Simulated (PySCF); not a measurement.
C5H6ClN, SMILES `C=C(CCl)CC#N`.

Method: PBE0/def2-SVPD; geometry: GFN2-xTB; program: PySCF. No frequency check shows the geometry to be a minimum. GFN2-xTB bond lengths at metals and heavier atoms can be off by up to 0.1 Å and shapes distorted, which carries into these values.

Cartesian coordinates (Å):

```
C1      -0.0942    2.1902    0.0895
C2      -0.0997    0.8686    0.0261
C3       0.8086    0.0197    0.8537
Cl4      2.0354   -0.7635   -0.2075
C5      -1.0217    0.1037   -0.8929
C6      -2.0154   -0.5966   -0.1159
N7      -2.7901   -1.1441    0.5211
H8      -0.7556    2.7927   -0.5093
H9       0.5715    2.7220    0.7470
H10      1.3577    0.6075    1.5871
H11      0.2660   -0.7903    1.3432
H12     -1.5283    0.7769   -1.5877
H13     -0.4478   -0.6343   -1.4622
```

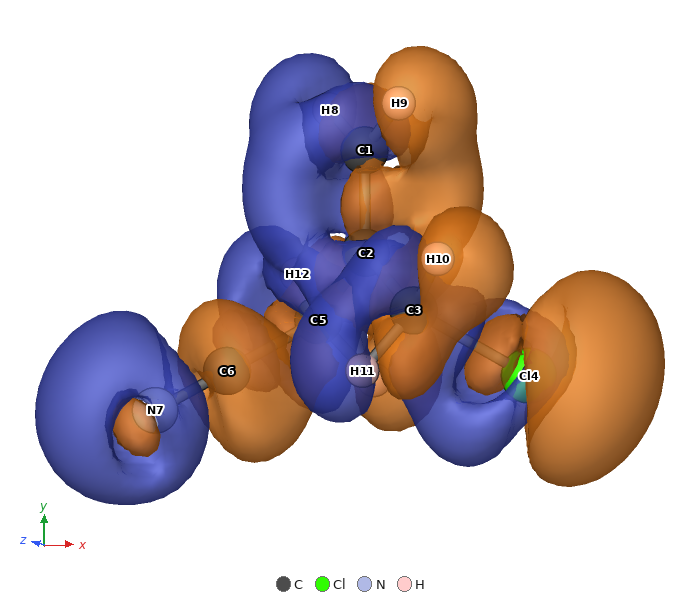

Change of the electron density in a uniform field of 0.10 V/Å, surfaces at ±0.0005 e/Å³ (orange: gain, blue: loss).

The field was applied in both directions; the picture shows the one opposite to the script's first.

**Along which Cartesian direction does the field point?**

Along −x: electrons gather on the +x side, against the field.

**What dipole is induced, and what polarisability does it imply?**

The induced dipole is 0.41 D (along the field); α along this axis, from the fields in both directions, is 81 bohr³ (12.0 Å³).

Cost of the run: 66 s on 1 thread of Intel(R) Xeon(R) Processor, with other jobs on the host, peak memory 0.98 GiB.
